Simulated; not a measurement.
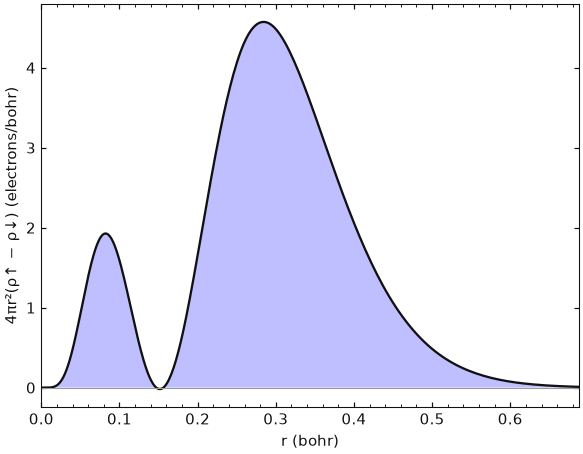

System: the americium ion Am⁵⁶⁺, configuration [Kr] 4d1 5s2 (high spin). Computed with the in-house radial solver: scalar-relativistic Kohn-Sham, r2SCAN, spin-polarised, spherical densities, finite nucleus.

```
Z 95
configuration [Kr] 4d1 5s2 5p0 6s0
relativity scalar-relativistic
functional r2scan,r2scan
spin polarised
nucleus finite rms 5.9048 fm
c 137.035999084
```

The plot shows the radial spin density.

Describe it and give its main numbers.

The curve integrates to 1 unpaired electron, held by 4d (+1). Its largest value, 4.57 electrons/bohr, lies near r = 0.28 bohr. Regions of the opposite sign are negligible.

The run behind this took 0.23 s (wall time) on one thread (processor not recorded).
